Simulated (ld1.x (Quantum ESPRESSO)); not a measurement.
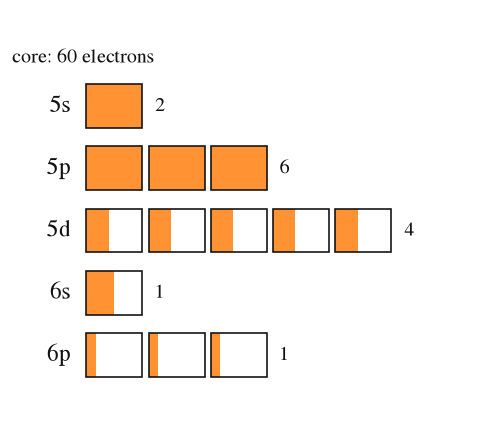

The valence shells of the reference configuration: a box for each of the 2l + 1 orbitals, shaded by the share of the shell that is filled, with the electron count at the right.

**Pseudopotential generation for W (part 1 of 2)**

Tungsten (W, Z = 74), core [Kr] 4d10 4f14, reference valence 5s2 5p6 5d4 6s1 6p1, valence charge 14. Computed at this level: PAW potential, LDA (PZ), scalar-relativistic, made with ld1.x (Quantum ESPRESSO) 7.5.

Input:
```
 &input
   title='W', zed=74., rel=1, dft='PZ', iswitch=3,
   config='[Xe] 4f14 5d4 6s1 6p1',
   nld=3, rlderiv=2.50, eminld=-8.0, emaxld=5.0, deld=0.04
 /
 &inputp
   pseudotype=3, lpaw=.true., tm=.true., lloc=-1, rcloc=1.55,
   nlcc=.true., new_core_ps=.true., rcore=1.10,
   which_augfun='PSQ', rmatch_augfun_nc=.true.,
   file_pseudopw='W.UPF', file_wfcaegen='ae.wfc', file_wfcncgen='nc.wfc', file_beta='beta', file_chi='chi', file_wfcusgen='us.wfc'
 /
6
5S  1  0   2.00   0.00  1.80  2.00  0.0
6S  2  0   1.00   0.00  1.80  2.00  0.0
5P  2  1   6.00   0.00  1.75  2.30  0.0
6P  3  1   1.00   0.00  1.75  2.30  0.0
5D  3  2   4.00   0.00  1.80  2.15  0.0
5D  3  2   0.00   0.35  1.80  2.15  0.0
 &test
   configts(1)='5s2 5p6 5d4 6s1 6p1'
 /
```

Input of the test run:
```
 &input
   title='W', zed=74., rel=1, dft='PZ', iswitch=2,
   config='[Xe] 4f14 5d4 6s1 6p1'
 /
 &test
   file_pseudo='W.UPF', nconf=10,
   configts(1)='5s2 5p6 5d4 6s1 6p1',
   configts(2)='5s2 5p6 5d4 6s2 6p0',
   configts(3)='5s2 5p6 5d4 6s1 6p0',
   configts(4)='5s2 5p6 5d4 6s0 6p0',
   configts(5)='5s2 5p6 5d3 6s2 6p1',
   configts(6)='5s2 5p6 5d4 6s0 6p2',
   configts(7)='5s2 5p6 5d4 6s0 6p1',
   configts(8)='5s2 5p6 5d4.5 6s1.5 6p0',
   configts(9)='5s2 5p6 5d4 6s1 6p1', lsdts(9)=1,
   configts(10)='5s2 5p6 5d4 6s2 6p0', lsdts(10)=1
 /
```

Run as:
```bash
ld1.x < W.in > W.out
```

The program's output:
```
     Program LD1 v.7.5
     --------------------------- All-electron run ----------------------------

     W
     scalar relativistic calculation

     atomic number is 74.00
     dft =PZ   lsd =0 sic =0 latt =0  beta=0.20 tr2=1.0E-14
     Exchange-correlation= PZ
                           (   1   1   0   0   0   0   0)
     mesh =1273 r(mesh) =  99.08072 a.u. xmin = -7.00 dx = 0.01250
     1 Ry =  13.60569312 eV, c = 137.03599908

     n l     nl                  e(Ry)          e(Ha)          e(eV)
     1 0     1S 1( 2.00)     -5103.8449     -2551.9225    -69441.3480
     2 0     2S 1( 2.00)      -881.0971      -440.5486    -11987.9371
     2 1     2P 1( 6.00)      -770.8422      -385.4211    -10487.8422
     3 0     3S 1( 2.00)      -202.9766      -101.4883     -2761.6372
     3 1     3P 1( 6.00)      -170.3326       -85.1663     -2317.4937
     4 0     4S 1( 2.00)       -41.9178       -20.9589      -570.3201
     4 1     4P 1( 6.00)       -31.2056       -15.6028      -424.5744
     3 2     3D 1(10.00)      -132.7285       -66.3642     -1805.8632
     5 0     5S 1( 2.00)        -5.9460        -2.9730       -80.8994
     5 1     5P 1( 6.00)        -3.3064        -1.6532       -44.9853
     4 2     4D 1(10.00)       -17.6297        -8.8149      -239.8649
     4 3     4F 1(14.00)        -2.5776        -1.2888       -35.0695
     5 2     5D 1( 4.00)        -0.4486        -0.2243        -6.1040
     6 0     6S 1( 1.00)        -0.5128        -0.2564        -6.9765
     6 1     6P 1( 1.00)        -0.1658        -0.0829        -2.2556

     final scf error:  6.7E-15 reached in  28 iterations

     Etot =  -32265.865880 Ry,  -16132.932940 Ha, -438999.469513 eV

     Ekin =   35550.198767 Ry,   17775.099383 Ha,  483685.094882 eV
     Encl =  -79792.750002 Ry,  -39896.375001 Ha,-1085635.669964 eV
     Eh   =   12603.131160 Ry,    6301.565580 Ha,  171474.334953 eV
     Exc  =    -626.445805 Ry,    -313.222903 Ha,   -8523.229384 eV

     normalization and overlap integrals

     s(1S/1S) =  1.000000  <r> =   0.0184  <r2> =    0.0005  r(max) =   0.0115
     s(2S/2S) =  1.000000  <r> =   0.0776  <r2> =    0.0071  r(max) =   0.0661
     s(2P/2P) =  1.000000  <r> =   0.0695  <r2> =    0.0059  r(max) =   0.0541
     s(3S/3S) =  1.000000  <r> =   0.2012  <r2> =    0.0463  r(max) =   0.1865
     s(3P/3P) =  1.000000  <r> =   0.2014  <r2> =    0.0470  r(max) =   0.1842
     s(4S/4S) =  1.000000  <r> =   0.4498  <r2> =    0.2284  r(max) =   0.4204
     s(4P/4P) =  1.000000  <r> =   0.4783  <r2> =    0.2603  r(max) =   0.4419
     s(3D/3D) =  1.000000  <r> =   0.1824  <r2> =    0.0390  r(max) =   0.1490
     s(5S/5S) =  1.000000  <r> =   1.0662  <r2> =    1.2781  r(max) =   0.9593
     s(5P/5P) =  1.000000  <r> =   1.2485  <r2> =    1.7694  r(max) =   1.0870
     s(4D/4D) =  1.000000  <r> =   0.5116  <r2> =    0.3034  r(max) =   0.4531
     s(4F/4F) =  1.000000  <r> =   0.6077  <r2> =    0.4643  r(max) =   0.4257
     s(5D/5D) =  1.000000  <r> =   2.0185  <r2> =    4.9422  r(max) =   1.4858
     s(6S/6S) =  1.000000  <r> =   3.0879  <r2> =   10.8664  r(max) =   2.6076
     s(6P/6P) =  1.000000  <r> =   4.5058  <r2> =   23.5963  r(max) =   3.6090

     ------------------------ End of All-electron run ------------------------

     --------------------- Generating PAW atomic setup --------------------

      Generating local potential from pseudized AE potential:
      Matching radius rcloc =   1.5500

      Local pseudo, rcloc= 1.562 Estimated cut-off energy=    10.23 Ry

      Computing core charge for nlcc:

       r > 1.10 : true rho core
      Core charge pseudized with two Bessel functions
      Integrated core pseudo-charge :  13.56
      Wfc-us  5S rcutus= 2.006  Estimated cut-off energy=    14.32 Ry
      Wfc-us  6S rcutus= 2.006  Estimated cut-off energy=    29.21 Ry
      Wfc-us  5P rcutus= 2.273  Estimated cut-off energy=    17.00 Ry
      Wfc-us  6P rcutus= 2.273  Estimated cut-off energy=    31.87 Ry
      Wfc-us  5D rcutus= 2.162  Estimated cut-off energy=    24.62 Ry
      Wfc-us  5D rcutus= 2.162  Estimated cut-off energy=    28.84 Ry

     Required augmentation: PSQ   radius:    2.300000

     Q pseudized with Bessel functions
     Expected ecutrho=     383.4140 due to l1=  2   l2=  2

     Estimated PAW energy = -740.251244 Ryd

     The PAW screened D coefficients
     5.15497     6.60929     0.00000     0.00000     0.00000     0.00000
     6.60929     5.09490     0.00000     0.00000     0.00000     0.00000
     0.00000     0.00000    -0.77318     1.63459     0.00000     0.00000
     0.00000     0.00000     1.63459     1.27327     0.00000     0.00000
     0.00000     0.00000     0.00000     0.00000     0.09762     0.09652
     0.00000     0.00000     0.00000     0.00000     0.09652     0.09300

     The PAW descreened D coefficients (US)
     2.82915     0.31572     0.00000     0.00000     0.00000     0.00000
     0.31572    -1.04464     0.00000     0.00000     0.00000     0.00000
     0.00000     0.00000     3.57758    -0.07501     0.00000     0.00000
     0.00000     0.00000    -0.07501    -2.70102     0.00000     0.00000
     0.00000     0.00000     0.00000     0.00000     1.73206     0.14421
     0.00000     0.00000     0.00000     0.00000     0.14421     0.52989

     ------------------- End of pseudopotential generation -------------------

     --------------------------- All-electron run ----------------------------

     W
     scalar relativistic calculation

     atomic number is 74.00
     dft = SLA  PZ   NOGX NOGC   lsd =0 sic =0 latt =0  beta=0.20 tr2=1.0E-14
     Exchange-correlation=  SLA  PZ   NOGX NOGC
                           (   1   1   0   0   0   0   0)
     mesh =1273 r(mesh) =  99.08072 a.u. xmin = -7.00 dx = 0.01250
     1 Ry =  13.60569312 eV, c = 137.03599908

     n l     nl                  e(Ry)          e(Ha)          e(eV)
     1 0     1S 1( 2.00)     -5103.8449     -2551.9225    -69441.3480
     2 0     2S 1( 2.00)      -881.0971      -440.5486    -11987.9371
     2 1     2P 1( 6.00)      -770.8422      -385.4211    -10487.8422
     3 0     3S 1( 2.00)      -202.9766      -101.4883     -2761.6372
     3 1     3P 1( 6.00)      -170.3326       -85.1663     -2317.4937
     4 0     4S 1( 2.00)       -41.9178       -20.9589      -570.3201
     4 1     4P 1( 6.00)       -31.2056       -15.6028      -424.5744
     3 2     3D 1(10.00)      -132.7285       -66.3642     -1805.8632
     5 0     5S 1( 2.00)        -5.9460        -2.9730       -80.8994
     5 1     5P 1( 6.00)        -3.3064        -1.6532       -44.9853
     4 2     4D 1(10.00)       -17.6297        -8.8149      -239.8649
     4 3     4F 1(14.00)        -2.5776        -1.2888       -35.0695
     5 2     5D 1( 4.00)        -0.4486        -0.2243        -6.1040
     6 0     6S 1( 1.00)        -0.5128        -0.2564        -6.9765
     6 1     6P 1( 1.00)        -0.1658        -0.0829        -2.2556

     final scf error:  6.7E-15 reached in  28 iterations

     Etot =  -32265.865880 Ry,  -16132.932940 Ha, -438999.469513 eV

     Ekin =   35550.198767 Ry,   17775.099383 Ha,  483685.094882 eV
     Encl =  -79792.750002 Ry,  -39896.375001 Ha,-1085635.669964 eV
     Eh   =   12603.131160 Ry,    6301.565580 Ha,  171474.334953 eV
     Exc  =    -626.445805 Ry,    -313.222903 Ha,   -8523.229384 eV

     normalization and overlap integrals

     s(1S/1S) =  1.000000  <r> =   0.0184  <r2> =    0.0005  r(max) =   0.0115
     s(2S/2S) =  1.000000  <r> =   0.0776  <r2> =    0.0071  r(max) =   0.0661
     s(2P/2P) =  1.000000  <r> =   0.0695  <r2> =    0.0059  r(max) =   0.0541
     s(3S/3S) =  1.000000  <r> =   0.2012  <r2> =    0.0463  r(max) =   0.1865
     s(3P/3P) =  1.000000  <r> =   0.2014  <r2> =    0.0470  r(max) =   0.1842
     s(4S/4S) =  1.000000  <r> =   0.4498  <r2> =    0.2284  r(max) =   0.4204
     s(4P/4P) =  1.000000  <r> =   0.4783  <r2> =    0.2603  r(max) =   0.4419
     s(3D/3D) =  1.000000  <r> =   0.1824  <r2> =    0.0390  r(max) =   0.1490
     s(5S/5S) =  1.000000  <r> =   1.0662  <r2> =    1.2781  r(max) =   0.9593
     s(5P/5P) =  1.000000  <r> =   1.2485  <r2> =    1.7694  r(max) =   1.0870
     s(4D/4D) =  1.000000  <r> =   0.5116  <r2> =    0.3034  r(max) =   0.4531
     s(4F/4F) =  1.000000  <r> =   0.6077  <r2> =    0.4643  r(max) =   0.4257
     s(5D/5D) =  1.000000  <r> =   2.0185  <r2> =    4.9422  r(max) =   1.4858
     s(6S/6S) =  1.000000  <r> =   3.0879  <r2> =   10.8664  r(max) =   2.6076
     s(6P/6P) =  1.000000  <r> =   4.5058  <r2> =   23.5963  r(max) =   3.6090

     ------------------------ End of All-electron run ------------------------

     Computing logarithmic derivative in   2.49604
     Computing logarithmic derivative in   2.49604
     Computing the partial wave expansion
     R is outside the sphere for l=    0 j= 0.00
     R is outside the sphere for l=    0 j= 0.00
     R is outside the sphere for l=    1 j= 0.00
     R is outside the sphere for l=    1 j= 0.00
     R is outside the sphere for l=    2 j= 0.00
     R is outside the sphere for l=    2 j= 0.00

     ---------------------- Testing the pseudopotential ----------------------

     W
     scalar relativistic calculation

     atomic number is 74.00   valence charge is 14.00
     dft = SLA  PZ   NOGX NOGC   lsd =0 sic =0 latt =0  beta=0.20 tr2=1.0E-14
     mesh =1273 r(mesh) =  99.08072 xmin = -7.00 dx = 0.01250

     n l     nl             e AE (Ry)        e PS (Ry)    De AE-PS (Ry)
     1 0     5S   1( 2.00)       -5.94600       -5.94596       -0.00004
     2 1     5P   1( 6.00)       -3.30636       -3.30633       -0.00003
     3 2     5D   1( 4.00)       -0.44864       -0.44862       -0.00002
     2 0     6S   1( 1.00)       -0.51276       -0.51276       -0.00001
     3 1     6P   1( 1.00)       -0.16578       -0.16578       -0.00000

     eps = 8.2E-15  iter =  8

     Etot =  -32265.865880 Ry,  -16132.932940 Ha, -438999.469513 eV
     Etotps =  -740.251241 Ry,    -370.125620 Ha,  -10071.631218 eV

     Ekin =     257.766012 Ry,     128.883006 Ha,    3507.085253 eV
     Encl =    -477.619494 Ry,    -238.809747 Ha,   -6498.344266 eV
     Ehrt =     106.048132 Ry,      53.024066 Ha,    1442.858343 eV
     Ecxc =    -626.445891 Ry,    -313.222945 Ha,   -8523.230549 eV
     (Ecc =     -32.054877 Ry,     -16.027438 Ha,    -436.128818 eV)

     ---------------------- End of pseudopotential test ----------------------
```

Output of the test run (extracts):
```
     ---------------------- Testing the pseudopotential ----------------------

     W
     scalar relativistic calculation

     atomic number is 74.00   valence charge is 14.00
     dft =SLA  PZ   NOGX NOGC   lsd =0 sic =0 latt =0  beta=0.20 tr2=1.0E-14
     mesh =1273 r(mesh) =  99.08072 xmin = -7.00 dx = 0.01250

     n l     nl             e AE (Ry)        e PS (Ry)    De AE-PS (Ry)
     1 0     5S   1( 2.00)       -5.94600       -5.94596       -0.00004
     2 1     5P   1( 6.00)       -3.30636       -3.30633       -0.00003
     3 2     5D   1( 4.00)       -0.44864       -0.44862       -0.00002
     2 0     6S   1( 1.00)       -0.51276       -0.51276       -0.00001
     3 1     6P   1( 1.00)       -0.16578       -0.16578       -0.00000

     eps = 8.7E-15  iter =  8

     Etot =  -32265.865880 Ry,  -16132.932940 Ha, -438999.469512 eV
     Etotps =  -740.251241 Ry,    -370.125620 Ha,  -10071.631218 eV

     Ekin =     257.766011 Ry,     128.883006 Ha,    3507.085249 eV
     Encl =    -477.619494 Ry,    -238.809747 Ha,   -6498.344262 eV
     Ehrt =     106.048132 Ry,      53.024066 Ha,    1442.858343 eV
     Ecxc =    -626.445891 Ry,    -313.222945 Ha,   -8523.230549 eV
     (Ecc =     -32.054877 Ry,     -16.027438 Ha,    -436.128818 eV)

     ---------------------- End of pseudopotential test ----------------------

     ---------------------- Testing the pseudopotential ----------------------

     W
     scalar relativistic calculation

     atomic number is 74.00   valence charge is 14.00
     dft =SLA  PZ   NOGX NOGC   lsd =0 sic =0 latt =0  beta=0.20 tr2=1.0E-14
     mesh =1273 r(mesh) =  99.08072 xmin = -7.00 dx = 0.01250

     n l     nl             e AE (Ry)        e PS (Ry)    De AE-PS (Ry)
     1 0     5S   1( 2.00)       -5.82807       -5.82500       -0.00307
     2 1     5P   1( 6.00)       -3.18856       -3.18597       -0.00259
     3 2     5D   1( 4.00)       -0.34408       -0.34339       -0.00069
     2 0     6S   1( 2.00)       -0.43445       -0.43502        0.00056
     3 1     6P   1( 0.00)       -0.10788       -0.10737       -0.00051

     eps = 5.5E-15  iter = 15

     Etot =  -32266.202045 Ry,  -16133.101022 Ha, -439004.043264 eV
     Etotps =  -740.588004 Ry,    -370.294002 Ha,  -10076.213116 eV
     dEtot_ae =      -0.336165 Ry
     dEtot_ps =      -0.336763 Ry,   Delta E=       0.000599 Ry

     Ekin =     258.541400 Ry,     129.270700 Ha,    3517.634942 eV
     Encl =    -480.158467 Ry,    -240.079233 Ha,   -6532.888751 eV
     Ehrt =     107.614993 Ry,      53.807497 Ha,    1464.176576 eV
     Ecxc =    -626.585930 Ry,    -313.292965 Ha,   -8525.135882 eV
     (Ecc =     -32.054877 Ry,     -16.027438 Ha,    -436.128818 eV)

     ---------------------- End of pseudopotential test ----------------------

     ---------------------- Testing the pseudopotential ----------------------

     W
     scalar relativistic calculation

     atomic number is 74.00   valence charge is 14.00
     dft =SLA  PZ   NOGX NOGC   lsd =0 sic =0 latt =0  beta=0.20 tr2=1.0E-14
     mesh =1273 r(mesh) =  99.08072 xmin = -7.00 dx = 0.01250

     n l     nl             e AE (Ry)        e PS (Ry)    De AE-PS (Ry)
     1 0     5S   1( 2.00)       -6.38446       -6.38516        0.00070
     2 1     5P   1( 6.00)       -3.74575       -3.74590        0.00015
     3 2     5D   1( 4.00)       -0.88178       -0.88161       -0.00017
     2 0     6S   1( 1.00)       -0.91774       -0.91794        0.00020
     3 1     6P   1( 0.00)       -0.51435       -0.51406       -0.00029

     eps = 2.2E-15  iter = 16

     Etot =  -32265.530750 Ry,  -16132.765375 Ha, -438994.909832 eV
     Etotps =  -739.916093 Ry,    -369.958046 Ha,  -10067.071295 eV
     dEtot_ae =       0.335130 Ry
     dEtot_ps =       0.335148 Ry,   Delta E=      -0.000018 Ry

     Ekin =     257.059550 Ry,     128.529775 Ha,    3497.473351 eV
     Encl =    -470.956101 Ry,    -235.478050 Ha,   -6407.684182 eV
     Ehrt =     100.148191 Ry,      50.074095 Ha,    1362.585553 eV
     Ecxc =    -626.167733 Ry,    -313.083866 Ha,   -8519.446016 eV
     (Ecc =     -32.054877 Ry,     -16.027438 Ha,    -436.128818 eV)

     ---------------------- End of pseudopotential test ----------------------

     ---------------------- Testing the pseudopotential ----------------------

     W
     scalar relativistic calculation

     atomic number is 74.00   valence charge is 14.00
     dft =SLA  PZ   NOGX NOGC   lsd =0 sic =0 latt =0  beta=0.20 tr2=1.0E-14
     mesh =1273 r(mesh) =  99.08072 xmin = -7.00 dx = 0.01250

     n l     nl             e AE (Ry)        e PS (Ry)    De AE-PS (Ry)
     1 0     5S   1( 2.00)       -7.01927       -7.02395        0.00467
     2 1     5P   1( 6.00)       -4.37943       -4.38244        0.00302
     3 2     5D   1( 4.00)       -1.48452       -1.48512        0.00060
     2 0     6S   1( 0.00)       -1.44383       -1.44359       -0.00024
     3 1     6P   1( 0.00)       -0.96813       -0.96859        0.00047

     eps = 1.8E-15  iter = 16

     Etot =  -32264.352829 Ry,  -16132.176414 Ha, -438978.883401 eV
     Etotps =  -738.737855 Ry,    -369.368927 Ha,  -10051.040549 eV
     dEtot_ae =       1.513051 Ry
     dEtot_ps =       1.513386 Ry,   Delta E=      -0.000335 Ry

     Ekin =     255.017076 Ry,     127.508538 Ha,    3469.684077 eV
     Encl =    -460.301754 Ry,    -230.150877 Ha,   -6262.724403 eV
     Ehrt =      92.254852 Ry,      46.127426 Ha,    1255.191202 eV
     Ecxc =    -625.708029 Ry,    -312.854014 Ha,   -8513.191426 eV
     (Ecc =     -32.054877 Ry,     -16.027438 Ha,    -436.128818 eV)

     ---------------------- End of pseudopotential test ----------------------

     ---------------------- Testing the pseudopotential ----------------------

     W
     scalar relativistic calculation

     atomic number is 74.00   valence charge is 14.00
     dft =SLA  PZ   NOGX NOGC   lsd =0 sic =0 latt =0  beta=0.20 tr2=1.0E-14
     mesh =1273 r(mesh) =  99.08072 xmin = -7.00 dx = 0.01250

     n l     nl             e AE (Ry)        e PS (Ry)    De AE-PS (Ry)
     1 0     5S   1( 2.00)       -6.11738       -6.11146       -0.00592  !
     2 1     5P   1( 6.00)       -3.46538       -3.46089       -0.00449
     3 2     5D   1( 3.00)       -0.55461       -0.55326       -0.00135
     2 0     6S   1( 2.00)       -0.55876       -0.55952        0.00075
     3 1     6P   1( 1.00)       -0.18407       -0.18362       -0.00045

     eps = 9.6E-15  iter = 24

     Etot =  -32265.900636 Ry,  -16132.950318 Ha, -438999.942396 eV
     Etotps =  -740.287124 Ry,    -370.143562 Ha,  -10072.119427 eV
     dEtot_ae =      -0.034756 Ry
     dEtot_ps =      -0.035883 Ry,   Delta E=       0.001126 Ry

     Ekin =     259.090887 Ry,     129.545444 Ha,    3525.111106 eV
     Encl =    -477.397112 Ry,    -238.698556 Ha,   -6495.318602 eV
     Ehrt =     104.266521 Ry,      52.133260 Ha,    1418.618287 eV
     Ecxc =    -626.247420 Ry,    -313.123710 Ha,   -8520.530219 eV
     (Ecc =     -32.054877 Ry,     -16.027438 Ha,    -436.128818 eV)

     ---------------------- End of pseudopotential test ----------------------

     ---------------------- Testing the pseudopotential ----------------------

     W
     scalar relativistic calculation

     atomic number is 74.00   valence charge is 14.00
     dft =SLA  PZ   NOGX NOGC   lsd =0 sic =0 latt =0  beta=0.20 tr2=1.0E-14
     mesh =1273 r(mesh) =  99.08072 xmin = -7.00 dx = 0.01250

     n l     nl             e AE (Ry)        e PS (Ry)    De AE-PS (Ry)
     1 0     5S   1( 2.00)       -6.05248       -6.05448        0.00200
     2 1     5P   1( 6.00)       -3.41230       -3.41365        0.00135
     3 2     5D   1( 4.00)       -0.54086       -0.54090        0.00003
     2 0     6S   1( 0.00)       -0.57855       -0.57837       -0.00019
     3 1     6P   1( 2.00)       -0.21060       -0.21063        0.00004

     eps = 7.7E-15  iter = 22

     Etot =  -32265.508335 Ry,  -16132.754167 Ha, -438994.604861 eV
     Etotps =  -739.893924 Ry,    -369.946962 Ha,  -10066.769676 eV
     dEtot_ae =       0.357545 Ry
     dEtot_ps =       0.357317 Ry,   Delta E=       0.000229 Ry

     Ekin =     257.024701 Ry,     128.512351 Ha,    3496.999210 eV
     Encl =    -475.278348 Ry,    -237.639174 Ha,   -6466.491355 eV
     Ehrt =     104.689118 Ry,      52.344559 Ha,    1424.368010 eV
     Ecxc =    -626.329395 Ry,    -313.164697 Ha,   -8521.645541 eV
     (Ecc =     -32.054877 Ry,     -16.027438 Ha,    -436.128818 eV)

     ---------------------- End of pseudopotential test ----------------------
```

(Continued in part 2.) Outcome of the run: generated, but the overlap operator is not positive, so unusable.

Time and hardware: the run behind this took 6.5 s (wall time) on one thread (processor not recorded).
